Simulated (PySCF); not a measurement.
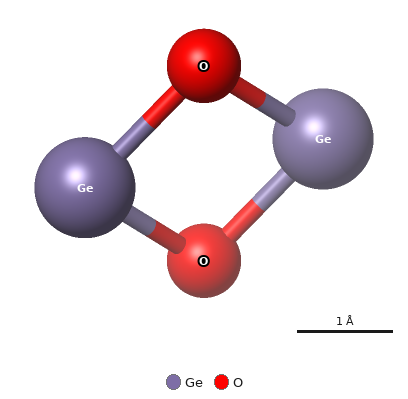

The structure as given in the input (ball-and-stick view, seen at a tilt). Sticks mark near contacts. Bond lengths as drawn: Ge–O 1.82 Å.

Run report: Ge₂O₂, frequency calculation

- system: Ge₂O₂
- method: RKS-based PBE0, Ge def2-TZVP, O def2-TZVP; non-relativistic Hamiltonian; density fitting (PySCF 2.14.0)

## Input file
```python
from pyscf import gto, scf, dft
mol = gto.M(atom='''
Ge     1.333807     0.000000     0.000000
Ge    -1.333807    -0.000000     0.000000
O     -0.000000     1.238983     0.000000
O      0.000000    -1.238983     0.000000''',
    basis={'Ge': 'def2-TZVP', 'O': 'def2-TZVP'},
    charge=0, spin=0)
mf = dft.RKS(mol, xc='PBE0')
mf.grids.atom_grid = (75, 302)
aux = {'Ge': 'def2-universal-JKFIT', 'O': 'def2-universal-JKFIT'}
mf = mf.density_fit(auxbasis=aux)
mf.conv_tol = 1e-09
mf.diis_space = 10
mf.max_cycle = 60
mf.verbose = 4
mf.kernel()
```

The script is an equivalent of the set-up of the self-consistent field. The run itself was carried out by a driver, which started from the orbitals of the step before it where there was one and computed the further properties.

Run on 4 threads of Arm Neoverse V1, 24 GiB of memory available, shared host.

Run as:
```bash
OMP_NUM_THREADS=4 python axn.py task.json out
```

## What the program printed
```
init E= -4303.92454946054
  HOMO = -0.258064142384981  LUMO = -0.0880129850957526  gap/eV = 4.62733
cycle= 1 E= -4303.92454946051  delta_E= 2.91e-11  |g|= 1.63e-05  |ddm|= 1.17e-05
  HOMO = -0.258064445968444  LUMO = -0.0880131994475399  gap/eV = 4.62733
cycle= 2 E= -4303.92454946022  delta_E= 2.93e-10  |g|= 4.16e-05  |ddm|= 2.97e-05
  HOMO = -0.258064339451607  LUMO = -0.0880131329366929  gap/eV = 4.62733
cycle= 3 E= -4303.92454946055  delta_E= -3.29e-10  |g|= 2.64e-06  |ddm|= 2.2e-05
  HOMO = -0.258064278085961  LUMO = -0.0880130875298248  gap/eV = 4.62733
cycle= 4 E= -4303.92454946056  delta_E= -9.09e-12  |g|= 7.13e-08  |ddm|= 1.11e-06
  HOMO = -0.258064285844895  LUMO = -0.0880130879971985  gap/eV = 4.62733
Extra cycle  E= -4303.92454946055  delta_E= 1.18e-11  |g|= 1.44e-07  |ddm|= 1.18e-07
converged SCF energy = -4303.92454946055
```

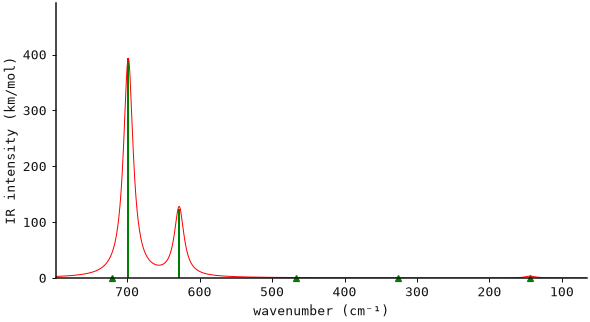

Harmonic infrared spectrum, unscaled: sticks (degenerate modes added up, dark ones marked on the axis) with a Lorentzian envelope of 16 cm⁻¹ full width, scaled to the tallest stick. 6 modes from 144 to 721 cm⁻¹, none imaginary. The strongest line is at 698 cm⁻¹ (393 km/mol). All modes, in cm⁻¹ (km/mol): 144 (3.4), 326 (0.0), 467 (0.0), 628 (124), 698 (393), 721 (0.0).

## Summary

```tsv
quantity	value
outcome	converged
total energy	−4303.924549 hartree
HOMO	−7.02 eV
LUMO	−2.39 eV
zero-point energy	0.006798 hartree
dipole moment	0.00 D
wavenumbers, lowest and highest	144 and 721 cm⁻¹
wall time	45 s (CPU time 2.4 min)
peak memory	1.6 GiB
```
